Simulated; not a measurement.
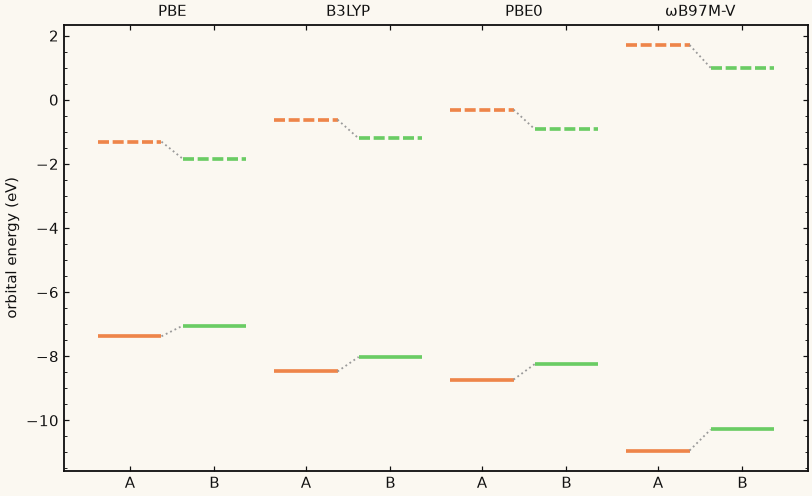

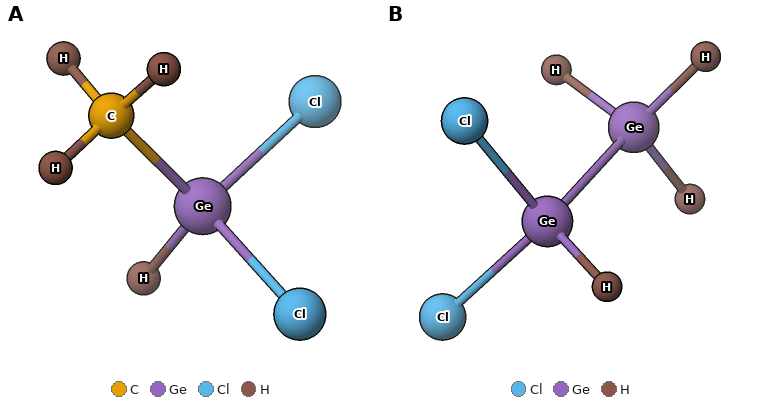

One change: A, CH₄Cl₂Ge (SMILES [CH3][GeH]([Cl])[Cl]), becomes B, Ge₂H₄Cl₂ (SMILES [Cl][GeH]([Cl])[GeH3]). CH₃ on Ge is replaced by GeH₃. HOMO (solid) and LUMO (dashed) computed in def2-TZVPP at PBE0-D4/def2-TZVP geometries, both minima by their frequencies, gas phase. Empty levels above zero depend strongly on the basis.

What does the change do to HOMO and LUMO?

Answer. PBE: the HOMO rises by 0.33 eV, the LUMO falls by 0.53 eV, and the separation goes from 6.07 to 5.21 eV. B3LYP: the HOMO rises by 0.45 eV, the LUMO falls by 0.59 eV, and the separation goes from 7.86 to 6.82 eV. PBE0: the HOMO rises by 0.48 eV, the LUMO falls by 0.61 eV, and the separation goes from 8.42 to 7.33 eV. ωB97M-V: the HOMO rises by 0.66 eV, the LUMO falls by 0.71 eV, and the separation goes from 12.65 to 11.28 eV.

Do the functionals agree on the effect?

Answer. They agree on the direction for both levels; the HOMO shift lies between 0.33 and 0.66 eV and the LUMO shift between −0.71 and −0.53 eV, while the separations themselves differ by up to 6.6 eV between functionals.
